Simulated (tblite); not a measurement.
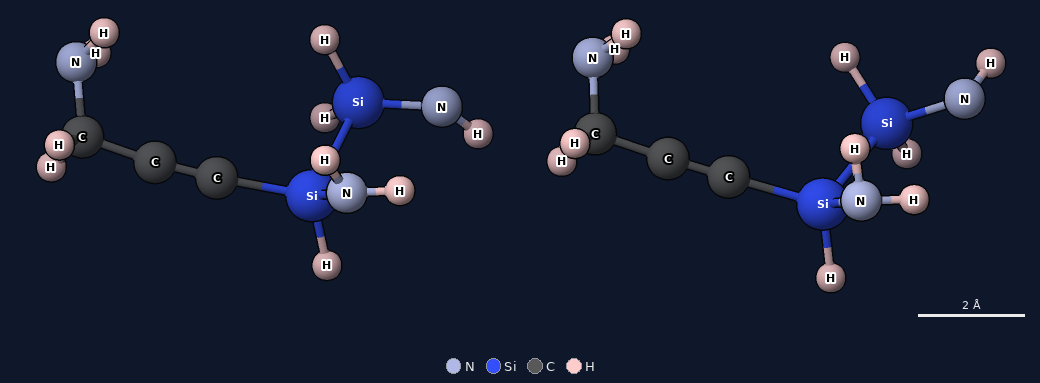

Two geometries of C₃H₁₀N₃Si₂ (multiplicity 2), drawn at one scale. One is the start of a relaxation, the other its converged end. The picture is a ball-and-stick view, seen from a free direction.

Level of theory: tblite, GFN2-xTB geometry optimisation, gas phase. 

**Which one is relaxed?**

The left one is the relaxed one. Over 177 geometry steps the energy falls by 106.4 kJ/mol. An H atom moves most after the best rigid fit: 1.40 Å. By element the largest moves are H 1.40 Å, N 0.48 Å, Si 0.43 Å, C 0.20 Å. Some distances before and after: N–Si 1.779 → 1.638 Å, Si–Si 2.368 → 2.419 Å, H–Si 1.493 → 1.462 Å, H–N 1.034 → 1.008 Å. Among the angles between lasting bonds that change: N–Si–H 108.9° → 129.3°, Si–N–H 106.5° → 123.3°, Si–N–H 103.7° → 118.9°. Among other motions, groups turn about N–Si by about 85°, Si–Si by about 35°.

Cost: the GFN2-xTB geometry optimisation behind this (18 atoms in its input) took 1.6 s of wall time on one thread of Arm Neoverse V1, with a peak memory of 0.18 GiB. The host was shared with other jobs.
